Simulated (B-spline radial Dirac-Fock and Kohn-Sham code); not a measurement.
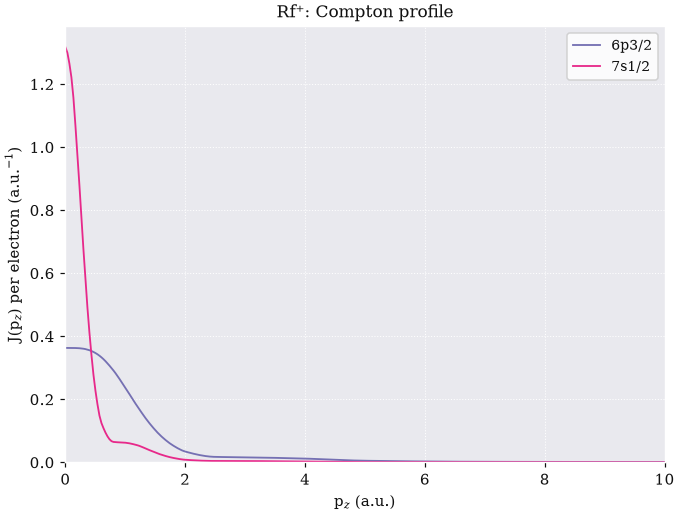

Compton profiles of the subshells 6p3/2 and 7s1/2, per electron. Species: rutherfordium in charge state +1 (Rf⁺) ([Rn] 5f14 6d1 7s2). Level of theory: the impulse approximation on Dirac–Fock orbitals (average of configuration); calculated with a B-spline radial code. Open shells are averaged over j.

### Which of the subshells shown has the highest J(0), and what does that say?

7s1/2, J(0) = 1.32 a.u.⁻¹. J(0) is half the mean of 1/p, so of those shown it has the most weight at low momentum.

### Which of them has the largest mean momentum?

6p3/2, ⟨p⟩ = 2.37 a.u.
